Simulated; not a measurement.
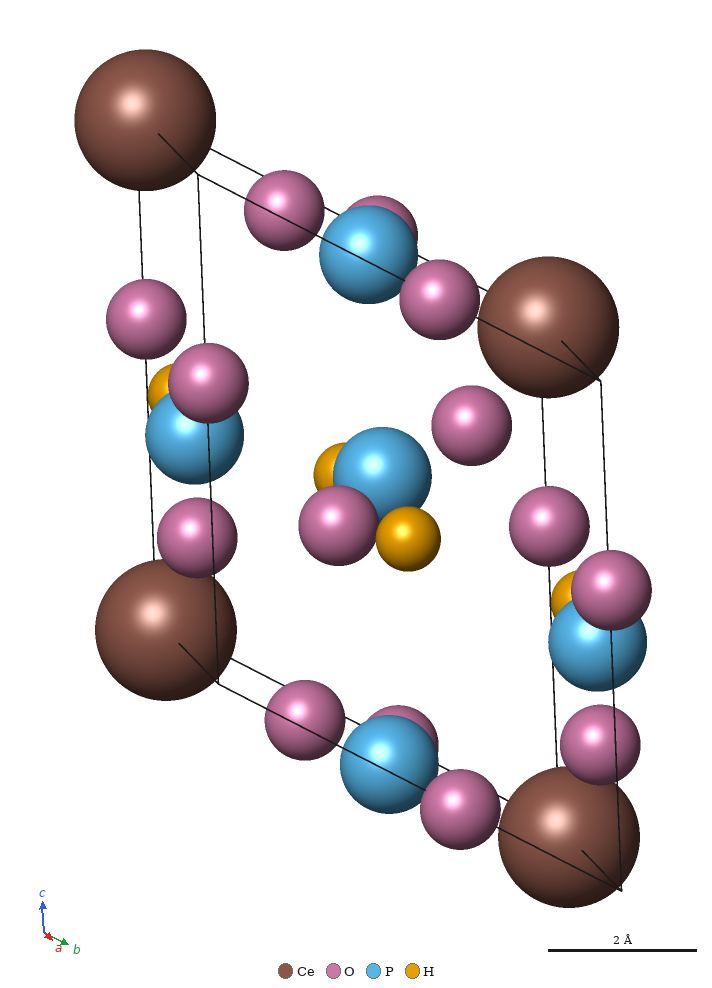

Drawn in the spheres-only manner and seen slightly off an axis. One cell (the run's own, in a reduced setting) is framed, with atoms on its boundary repeated.

```yaml
crystal:
  lattice:
    - [0.00000, 0.00001, 4.50455]
    - [0.00000, 6.75721, -1.50151]
    - [-5.85192, -3.37861, -1.50151]
  atoms:
    - { symbol: Ce, position: [0.15380, 0.00000, 0.00000] }
    - { symbol: O, position: [0.48710, 0.74560, 0.74560] }
    - { symbol: O, position: [0.74150, 0.25440, 0.00000] }
    - { symbol: O, position: [0.74150, 0.00000, 0.25440] }
    - { symbol: O, position: [0.44070, 0.40530, 0.40530] }
    - { symbol: O, position: [0.03540, 0.59470, 0.00000] }
    - { symbol: O, position: [0.03540, 0.00000, 0.59470] }
    - { symbol: P, position: [0.30940, 0.54060, 0.54060] }
    - { symbol: P, position: [0.76880, 0.45940, 0.00000] }
    - { symbol: P, position: [0.76880, 0.00000, 0.45940] }
    - { symbol: H, position: [0.04500, 0.48900, 0.48900] }
    - { symbol: H, position: [0.55600, 0.51100, 0.00000] }
    - { symbol: H, position: [0.55600, 0.00000, 0.51100] }
```

Method used: DFT, PAW plane waves, r2SCAN. It ran with a basis cut at 500 eV, k-points about 0.31 Å⁻¹ apart, cold smearing of 0.01 eV, no spin polarisation (a spin-restricted run, not always the ground state). The pressure of the cell is 35 GPa.

What are the atomic charges by Bader's partition?

Ce +2.14 e; P +3.35 e; H -0.82 e; O -1.62 e.

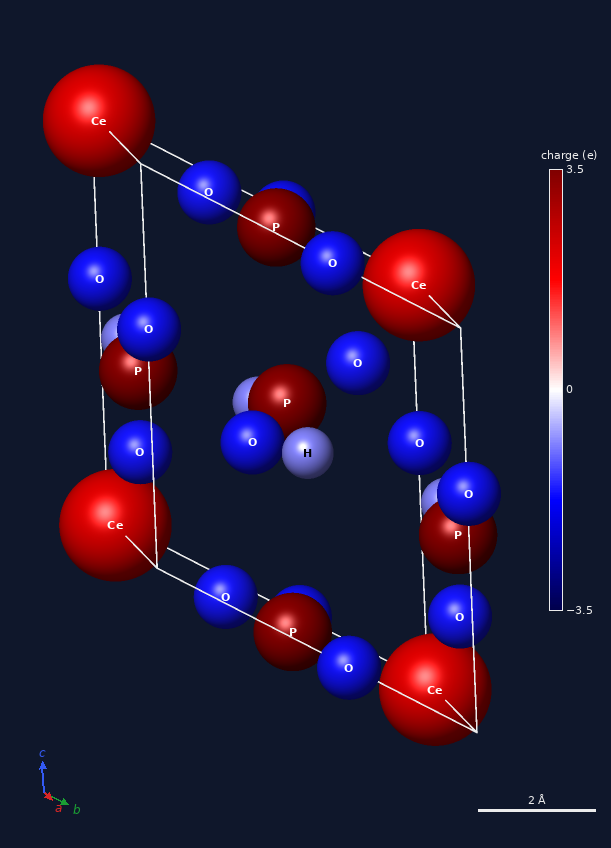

The atoms coloured by those charges.

About the cell: it is a generated cell, made by putting these elements into a known structure type (the compound may or may not exist in this form), and it is unrelaxed. It went into a calculation with the program.

At this level of theory the cell isn't at rest (compressed, at 35 GPa and force components up to 14.5 eV/Å), so its distances can differ from those at equilibrium, the more so the softer the solid.

Time and hardware: the run behind this (13 atoms in its input) took 7 min on one thread (processor not recorded). The program was a development build.
